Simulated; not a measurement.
## Electronic structure of C$_{3}$H$_{7}$BFGa in real space

Input

```
crystal:
  periodic: [false, false, false]
  atoms:
    - {symbol: C, position_ang: [-2.152053, -0.521389, -0.004542]}
    - {symbol: C, position_ang: [-1.228599, 0.443796, -0.087081]}
    - {symbol: B, position_ang: [0.278241, 0.115487, -0.015043]}
    - {symbol: C, position_ang: [0.874061, -1.185274, -0.638018]}
    - {symbol: Ga, position_ang: [1.543167, 1.494060, 0.946041]}
    - {symbol: F, position_ang: [1.962644, 2.902995, -0.053284]}
    - {symbol: H, position_ang: [-1.875383, -1.571571, 0.007834]}
    - {symbol: H, position_ang: [-3.212757, -0.306295, 0.088671]}
    - {symbol: H, position_ang: [-1.583312, 1.473341, -0.065594]}
    - {symbol: H, position_ang: [1.374975, -0.866610, -1.565588]}
    - {symbol: H, position_ang: [1.655938, -1.659333, -0.038850]}
    - {symbol: H, position_ang: [0.131950, -1.934407, -0.929054]}
    - {symbol: H, position_ang: [2.231130, 1.615211, 2.354496]}
basis:
  gaussian: {orbitals: def2-TZVPP}
hamiltonian: {xc: pbe0, dispersion: d4}
output: {orbitals: {seedname: orbitals}}
```

Run with:

```sh
dft run in.yaml --threads 2 --pin off --events-out ev --progress --plain --max-ram 32768MiB --backend cuda --devices 0, --max-vram 18GiB
```

Geometry: PBE0-D4/def2-TZVP.

All numbers below come from RKS PBE0-D4/def2-TZVPP.

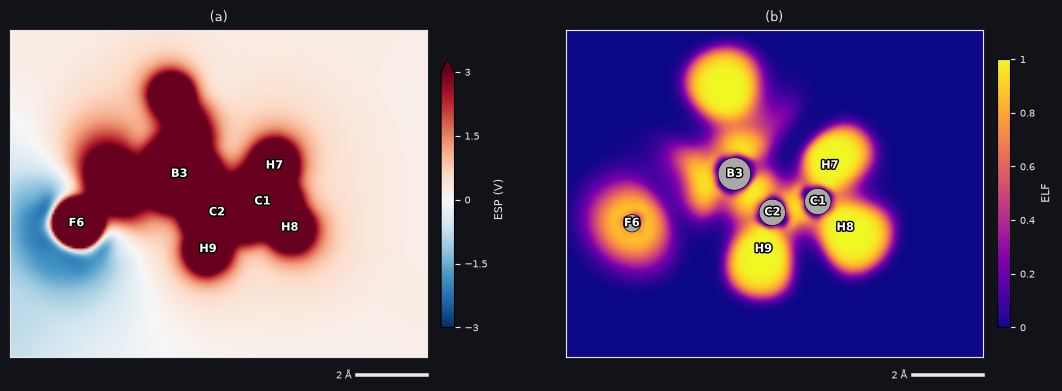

Figure 1. (a) molecular electrostatic potential; (b) electron localisation function on the plane of atoms C1, C2 and B3. Grey discs cover the atomic cores in the ELF map.

**Read the bonding off the picture.**

Atoms in the plane: C, B, F and H.
C–C (1.34 Å): the ELF peaks at about 0.95 between the atoms: a short, multiple covalent bond.
C–B (1.54 Å): the ELF peaks at about 1 between the atoms (localised, covalent bonding).
C–H (1.09 Å): the ELF climbs to about 1 towards the hydrogen, as it does in any bond to H: a covalent bond by its length.
The ELF also peaks beside F6, away from the bonds: lone-pair regions.
In this plane, outside the dense part of the molecule, the potential is most negative (−2.2 V) near F6.

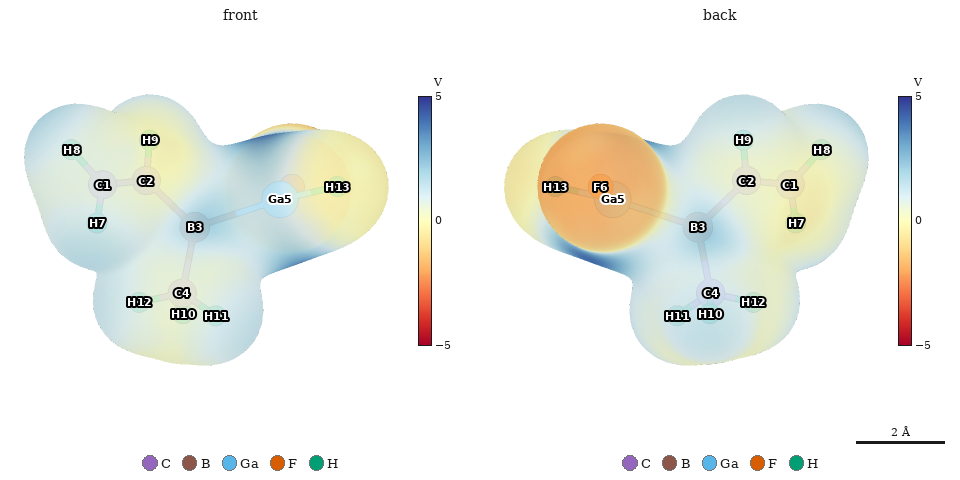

Figure 2. The electrostatic potential painted on the density surface at 0.004 e/bohr³, seen from the front and from behind; red is negative and blue positive.

**Describe the electrostatic potential map.**

The most negative region (about −2.0 V) lies over F6, the most positive (about +3.9 V) over Ga5.

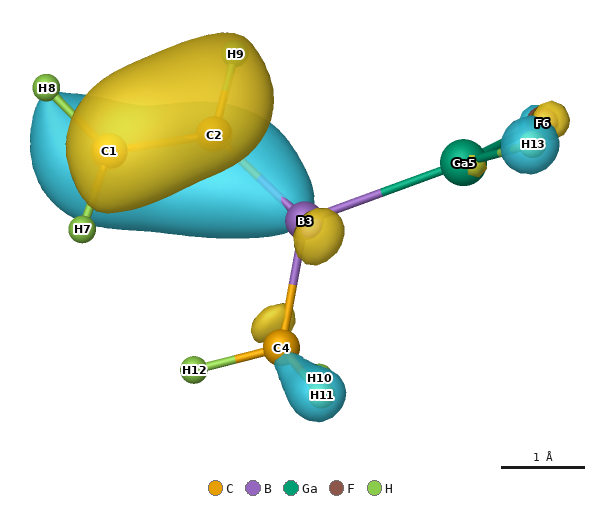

Figure 3. The HOMO−1 at ±0.15 Å⁻³ᐟ² (yellow and cyan are the two phases), seen at a tilt.

**Where does this orbital lie, and at what energy?**

It lies mainly on C2 (about 35 %), C1 (about 30 %) and B3 (about 10 %); π-bonding across C2–C1. Its energy is −8.52 eV.

Run time: the PBE0-D4/def2-TZVPP single point behind this (13 atoms in its input) took 7.5 s of wall time on one NVIDIA H100 GPU, with 2 threads of AMD EPYC 7R13. The host and GPU were shared with other jobs. The program was a development build.
